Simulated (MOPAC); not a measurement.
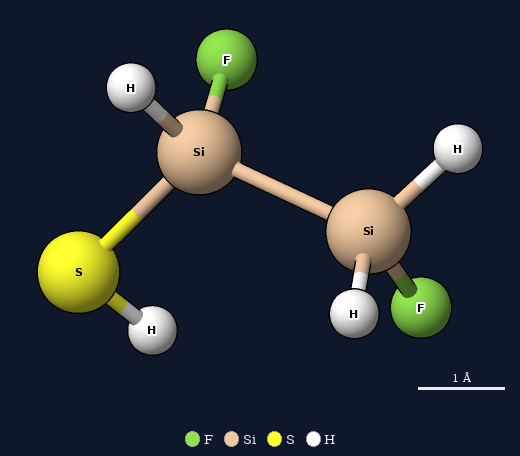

Fig. 1: The input geometry (ball-and-stick view, seen at a tilt).

## Si2H4SF2: molecular dynamics (part 1 of 2)

Si2H4SF2, computed with PM3, closed shell, COSMO solvent dmso (MOPAC 23.2.5).

The geometry comes from this level: GFN2-xTB.

## Input file (mopac_ase.py)
```python
from ase.calculators.mopac import MOPAC
import numpy as np
from ase import units
from ase.md.velocitydistribution import MaxwellBoltzmannDistribution, Stationary, ZeroRotation
from ase.md.verlet import VelocityVerlet
from ase.io import read

molecule = read("mol.xyz")
pm = MOPAC(label="job", method="PM3", task="1SCF GRADIENTS EPS=46.8 AUX(PRECISION=6) THREADS=1")
molecule.calc = pm
MaxwellBoltzmannDistribution(molecule, temperature_K=800, rng=np.random.default_rng(749))
Stationary(molecule)
ZeroRotation(molecule)
dyn = VelocityVerlet(molecule, timestep=1.0 * units.fs, trajectory="opt.traj", logfile="-")
dyn.run(40)
e = molecule.get_potential_energy()
print("E =", round(e, 6), "eV")
print("forces (eV/A):")
for sym, f in zip(molecule.get_chemical_symbols(), molecule.get_forces()):
    print(f"{sym:2s} {f[0]:10.5f} {f[1]:10.5f} {f[2]:10.5f}")
print("dipole (e A):", molecule.get_dipole_moment().round(4))
print("heat of formation (kcal/mol): %.4f" % (pm.get_final_heat_of_formation() / 0.0433641153))
print("final positions (A):")
for atom in molecule:
    print(f"{atom.symbol:2s} {atom.x:11.6f} {atom.y:11.6f} {atom.z:11.6f}")
```

## File mol.xyz
```
9

F     -1.303660     0.190750     1.766220
Si     0.232270     0.396010     1.320840
Si     0.490370    -0.419460    -0.817600
F      0.314410    -2.027650    -0.790370
S     -0.912570     0.350260    -2.257360
H      0.415280     1.837590     1.421120
H      0.990740    -0.323060     2.333930
H      1.767790    -0.241740    -1.479660
H     -1.994630     0.237290    -1.497120
```

Run on 1 thread of Intel Xeon (Granite Rapids), 192 GiB of memory available, shared host.

Launched with:
```bash
export ASE_MOPAC_COMMAND="mopac PREFIX.mop > /dev/null 2>&1"
python mopac_ase.py
```

## Log
```
DeprecationWarning: Use thermalize_momenta
Time[ps]      Etot[eV]     Epot[eV]     Ekin[eV]    T[K]
0.0000          -6.6928      -7.2926       0.5998   515.6
0.0010          -6.6933      -7.2917       0.5985   514.4
0.0020          -6.6942      -7.2929       0.5988   514.7
0.0030          -6.6961      -7.2938       0.5977   513.7
0.0040          -6.6976      -7.2880       0.5904   507.5
0.0050          -6.6988      -7.2728       0.5740   493.4
0.0060          -6.6990      -7.2489       0.5499   472.7
0.0070          -6.7007      -7.2254       0.5246   451.0
0.0080          -6.7022      -7.2100       0.5078   436.5
0.0090          -6.7020      -7.2100       0.5080   436.7
0.0100          -6.7036      -7.2319       0.5283   454.1
0.0110          -6.7049      -7.2698       0.5649   485.6
0.0120          -6.7052      -7.3139       0.6088   523.3
0.0130          -6.7038      -7.3537       0.6499   558.7
0.0140          -6.7048      -7.3864       0.6816   585.9
0.0150          -6.7065      -7.4090       0.7025   603.8
0.0160          -6.7049      -7.4209       0.7160   615.5
0.0170          -6.7046      -7.4314       0.7267   624.7
0.0180          -6.7053      -7.4419       0.7366   633.2
0.0190          -6.7070      -7.4501       0.7432   638.8
0.0200          -6.7085      -7.4488       0.7404   636.4
0.0210          -6.7084      -7.4300       0.7216   620.3
0.0220          -6.7065      -7.3903       0.6838   587.8
0.0230          -6.7071      -7.3370       0.6299   541.4
0.0240          -6.7064      -7.2753       0.5689   489.1
0.0250          -6.7048      -7.2177       0.5130   440.9
0.0260          -6.7037      -7.1759       0.4722   405.9
0.0270          -6.7030      -7.1542       0.4512   387.8
0.0280          -6.7039      -7.1510       0.4471   384.3
0.0290          -6.7025      -7.1549       0.4524   388.9
0.0300          -6.7039      -7.1627       0.4588   394.4
0.0310          -6.7048      -7.1661       0.4614   396.6
0.0320          -6.7025      -7.1628       0.4603   395.7
0.0330          -6.7018      -7.1624       0.4606   395.9
0.0340          -6.7010      -7.1691       0.4681   402.4
0.0350          -6.7021      -7.1887       0.4866   418.3
0.0360          -6.7030      -7.2173       0.5143   442.1
0.0370          -6.7040      -7.2478       0.5438   467.5
0.0380          -6.7056      -7.2697       0.5641   484.9
0.0390          -6.7040      -7.2686       0.5646   485.3
0.0400          -6.7048      -7.2451       0.5403   464.4
E = -7.245137 eV
forces (eV/A):
F    -1.05652   -0.12628    0.32057
Si    1.34750   -1.02191   -1.20966
Si   -0.52717    0.38304   -0.65413
F    -0.01005    0.23871    0.60588
S     0.55856   -0.33460    0.85184
H     0.20250    0.04354    0.17641
H    -0.23664    0.50380   -0.35540
H    -0.04159    0.19542    0.43277
H    -0.23660    0.11828   -0.16827
dipole (e A): [0.4164 0.0922 1.4453]
heat of formation (kcal/mol): -167.0768
final positions (A):
F    -1.330908    0.349522    1.953418
Si    0.167784    0.527298    1.560468
Si    0.589932   -0.597262   -0.785472
F     0.404372   -2.155111   -1.171609
S    -0.989272    0.376581   -2.369226
H     0.475656    1.908258    1.097864
H     1.104627   -0.271022    2.479482
H     1.854273   -0.230225   -1.553982
H    -1.975131   -0.028242   -1.601624
```

## Trajectory as extended XYZ (Å, eV, eV/Å), 41 frames, from step=0 to step=40
```
9
Properties=species:S:1:pos:R:3 step=0 time_fs=0.0 energy=-7.29262
F    -1.3037    0.1908    1.7662
Si    0.2323    0.3960    1.3208
Si    0.4904   -0.4195   -0.8176
F     0.3144   -2.0276   -0.7904
S    -0.9126    0.3503   -2.2574
H     0.4153    1.8376    1.4211
H     0.9907   -0.3231    2.3339
H     1.7678   -0.2417   -1.4797
H    -1.9946    0.2373   -1.4971
9
Properties=species:S:1:pos:R:3 step=1 time_fs=1.0 energy=-7.29171
F    -1.2986    0.1952    1.7675
Si    0.2283    0.3986    1.3261
Si    0.4901   -0.4243   -0.8183
F     0.3160   -2.0244   -0.8028
S    -0.9132    0.3479   -2.2570
H     0.4122    1.8344    1.4509
H     0.9949   -0.2963    2.3699
H     1.7798   -0.2729   -1.4543
H    -1.9952    0.2370   -1.5188
9
Properties=species:S:1:pos:R:3 step=2 time_fs=2.0 energy=-7.29294
F    -1.2938    0.1996    1.7689
Si    0.2242    0.4014    1.3319
Si    0.4899   -0.4296   -0.8192
F     0.3175   -2.0213   -0.8152
S    -0.9140    0.3456   -2.2567
H     0.4139    1.8374    1.4793
H     1.0046   -0.2715    2.4065
H     1.7991   -0.2987   -1.4306
H    -1.9973    0.2373   -1.5414
9
Properties=species:S:1:pos:R:3 step=3 time_fs=3.0 energy=-7.29376
F    -1.2895    0.2038    1.7703
Si    0.2199    0.4043    1.3381
Si    0.4900   -0.4353   -0.8204
F     0.3188   -2.0185   -0.8274
S    -0.9150    0.3435   -2.2567
H     0.4204    1.8463    1.5058
H     1.0184   -0.2481    2.4421
H     1.8251   -0.3186   -1.4086
H    -2.0016    0.2380   -1.5639
9
Properties=species:S:1:pos:R:3 step=4 time_fs=4.0 energy=-7.28801
F    -1.2859    0.2078    1.7718
Si    0.2158    0.4073    1.3447
Si    0.4903   -0.4413   -0.8217
F     0.3200   -2.0162   -0.8394
S    -0.9161    0.3416   -2.2568
H     0.4311    1.8602    1.5298
H     1.0346   -0.2255    2.4746
H     1.8565   -0.3323   -1.3880
H    -2.0085    0.2388   -1.5854
9
Properties=species:S:1:pos:R:3 step=5 time_fs=5.0 energy=-7.27285
F    -1.2831    0.2116    1.7735
Si    0.2119    0.4105    1.3519
Si    0.4908   -0.4474   -0.8233
F     0.3211   -2.0146   -0.8513
S    -0.9172    0.3399   -2.2573
H     0.4454    1.8776    1.5507
H     1.0514   -0.2030    2.5020
H     1.8911   -0.3398   -1.3684
H    -2.0184    0.2394   -1.6051
9
Properties=species:S:1:pos:R:3 step=6 time_fs=6.0 energy=-7.24891
F    -1.2811    0.2153    1.7754
Si    0.2085    0.4138    1.3596
Si    0.4918   -0.4536   -0.8250
F     0.3219   -2.0137   -0.8631
S    -0.9184    0.3384   -2.2579
H     0.4626    1.8963    1.5682
H     1.0672   -0.1802    2.5225
H     1.9261   -0.3411   -1.3490
H    -2.0314    0.2398   -1.6226
9
Properties=species:S:1:pos:R:3 step=7 time_fs=7.0 energy=-7.22536
F    -1.2802    0.2187    1.7777
Si    0.2056    0.4175    1.3678
Si    0.4932   -0.4597   -0.8268
F     0.3225   -2.0136   -0.8747
S    -0.9197    0.3371   -2.2589
H     0.4816    1.9140    1.5815
H     1.0805   -0.1571    2.5349
H     1.9584   -0.3366   -1.3290
H    -2.0469    0.2396   -1.6376
9
Properties=species:S:1:pos:R:3 step=8 time_fs=8.0 energy=-7.21003
F    -1.2804    0.2220    1.7802
Si    0.2035    0.4214    1.3765
Si    0.4952   -0.4657   -0.8288
F     0.3230   -2.0145   -0.8861
S    -0.9210    0.3360   -2.2602
H     0.5014    1.9284    1.5902
H     1.0906   -0.1337    2.5388
H     1.9849   -0.3268   -1.3080
H    -2.0643    0.2387   -1.6501
9
Properties=species:S:1:pos:R:3 step=9 time_fs=9.0 energy=-7.20999
F    -1.2817    0.2251    1.7830
Si    0.2021    0.4258    1.3857
Si    0.4979   -0.4715   -0.8309
F     0.3233   -2.0164   -0.8974
S    -0.9223    0.3352   -2.2617
H     0.5210    1.9377    1.5940
H     1.0973   -0.1107    2.5346
H     2.0033   -0.3124   -1.2855
H    -2.0824    0.2372   -1.6603
9
Properties=species:S:1:pos:R:3 step=10 time_fs=10.0 energy=-7.23194
F    -1.2840    0.2280    1.7863
Si    0.2015    0.4306    1.3951
Si    0.5012   -0.4770   -0.8331
F     0.3234   -2.0194   -0.9085
S    -0.9238    0.3345   -2.2636
H     0.5396    1.9409    1.5928
H     1.1013   -0.0890    2.5237
H     2.0120   -0.2939   -1.2616
H    -2.1002    0.2348   -1.6683
9
Properties=species:S:1:pos:R:3 step=11 time_fs=11.0 energy=-7.26979
F    -1.2875    0.2307    1.7898
Si    0.2017    0.4358    1.4048
Si    0.5051   -0.4821   -0.8353
F     0.3233   -2.0234   -0.9196
S    -0.9253    0.3341   -2.2656
H     0.5565    1.9380    1.5865
H     1.1033   -0.0697    2.5078
H     2.0108   -0.2720   -1.2367
H    -2.1164    0.2316   -1.6744
9
Properties=species:S:1:pos:R:3 step=12 time_fs=12.0 energy=-7.31395
F    -1.2920    0.2333    1.7937
Si    0.2026    0.4414    1.4147
Si    0.5096   -0.4868   -0.8374
F     0.3232   -2.0285   -0.9305
S    -0.9270    0.3339   -2.2680
H     0.5713    1.9295    1.5753
H     1.1049   -0.0540    2.4894
H     2.0005   -0.2472   -1.2114
H    -2.1301    0.2275   -1.6789
9
Properties=species:S:1:pos:R:3 step=13 time_fs=13.0 energy=-7.35375
F    -1.2975    0.2359    1.7980
Si    0.2040    0.4474    1.4244
Si    0.5146   -0.4911   -0.8393
F     0.3229   -2.0347   -0.9412
S    -0.9288    0.3339   -2.2705
H     0.5839    1.9173    1.5596
H     1.1073   -0.0430    2.4705
H     1.9829   -0.2198   -1.1867
H    -2.1404    0.2226   -1.6821
9
Properties=species:S:1:pos:R:3 step=14 time_fs=14.0 energy=-7.38640
F    -1.3038    0.2383    1.8026
Si    0.2059    0.4537    1.4341
Si    0.5199   -0.4951   -0.8411
F     0.3225   -2.0417   -0.9519
S    -0.9308    0.3341   -2.2733
H     0.5944    1.9033    1.5397
H     1.1118   -0.0375    2.4532
H     1.9608   -0.1900   -1.1634
H    -2.1467    0.2168   -1.6840
9
Properties=species:S:1:pos:R:3 step=15 time_fs=15.0 energy=-7.40896
F    -1.3107    0.2407    1.8075
Si    0.2081    0.4601    1.4435
Si    0.5254   -0.4986   -0.8426
F     0.3221   -2.0496   -0.9625
S    -0.9329    0.3345   -2.2763
H     0.6030    1.8900    1.5163
H     1.1193   -0.0381    2.4390
H     1.9370   -0.1581   -1.1426
H    -2.1486    0.2102   -1.6850
9
Properties=species:S:1:pos:R:3 step=16 time_fs=16.0 energy=-7.42086
F    -1.3182    0.2430    1.8127
Si    0.2106    0.4666    1.4525
Si    0.5310   -0.5019   -0.8437
F     0.3218   -2.0582   -0.9730
S    -0.9352    0.3352   -2.2796
H     0.6101    1.8793    1.4897
H     1.1301   -0.0450    2.4289
H     1.9144   -0.1241   -1.1251
H    -2.1460    0.2027   -1.6850
9
Properties=species:S:1:pos:R:3 step=17 time_fs=17.0 energy=-7.43136
F    -1.3260    0.2454    1.8181
Si    0.2130    0.4730    1.4613
Si    0.5365   -0.5050   -0.8445
F     0.3214   -2.0674   -0.9833
S    -0.9377    0.3360   -2.2830
H     0.6159    1.8731    1.4603
H     1.1440   -0.0582    2.4233
H     1.8952   -0.0882   -1.1115
H    -2.1390    0.1944   -1.6840
9
Properties=species:S:1:pos:R:3 step=18 time_fs=18.0 energy=-7.44188
F    -1.3339    0.2478    1.8237
Si    0.2155    0.4793    1.4697
Si    0.5418   -0.5079   -0.8449
F     0.3212   -2.0770   -0.9936
S    -0.9402    0.3370   -2.2865
H     0.6206    1.8724    1.4286
H     1.1606   -0.0771    2.4219
H     1.8811   -0.0506   -1.1024
H    -2.1281    0.1853   -1.6821
9
Properties=species:S:1:pos:R:3 step=19 time_fs=19.0 energy=-7.45013
F    -1.3417    0.2503    1.8295
Si    0.2178    0.4853    1.4777
Si    0.5469   -0.5107   -0.8448
F     0.3212   -2.0868   -1.0037
S    -0.9428    0.3382   -2.2903
H     0.6243    1.8776    1.3951
H     1.1786   -0.1008    2.4241
H     1.8727   -0.0121   -1.0979
H    -2.1140    0.1755   -1.6791
9
Properties=species:S:1:pos:R:3 step=20 time_fs=20.0 energy=-7.44883
F    -1.3492    0.2530    1.8355
Si    0.2199    0.4911    1.4854
Si    0.5517   -0.5135   -0.8443
F     0.3213   -2.0968   -1.0137
S    -0.9456    0.3395   -2.2942
H     0.6269    1.8883    1.3601
H     1.1966   -0.1278    2.4286
H     1.8700    0.0268   -1.0980
H    -2.0976    0.1648   -1.6749
```

Time and hardware: the MOPAC run behind this (9 atoms in its input) took 2 s on one thread of Intel Xeon 6975P-C (Granite Rapids). The machine was shared, so the time is rough.
